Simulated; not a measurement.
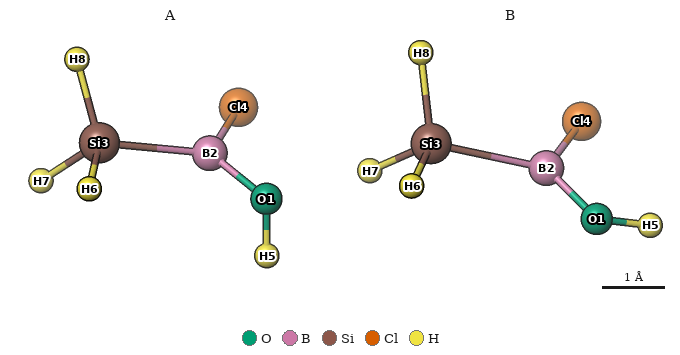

Two geometries of BSiH₄OCl (coarse preliminary run), drawn at one scale. One is the start of a relaxation, the other its converged end. Style: ball-and-stick. Shown from a free direction.

Method: RKS PBE-D4/def2-SVP. (force threshold 0.03 eV/Å; at most 200 steps)

Which of the two is the end point?

Answer. Structure B is the relaxed one. The start comes from a force field. H5 moves most after the best rigid fit: 0.88 Å. Largest moves by element: H 0.88 Å, O 0.37 Å, Cl 0.26 Å, B 0.25 Å, Si 0.14 Å. Near-neighbour distances that change, for instance: B2–Si3 1.918 → 2.030 Å, Si3–H8 1.422 → 1.507 Å, B2–Cl4 1.842 → 1.792 Å, O1–B2 1.402 → 1.353 Å. Bond angles that change, for instance: B2–O1–H5 109.4° → 112.6°, B2–Si3–H6 110.1° → 112.6°, O1–B2–Si3 119.4° → 121.5°. Among other motions, groups turn about O1–B2 by about 85°. After 11 geometry steps the energy has fallen by 19.6 kcal/mol. Largest force component: 2.1 eV/Å at the start, 0.03 eV/Å at the end. The run took roughly 60 core-seconds on a shared host.
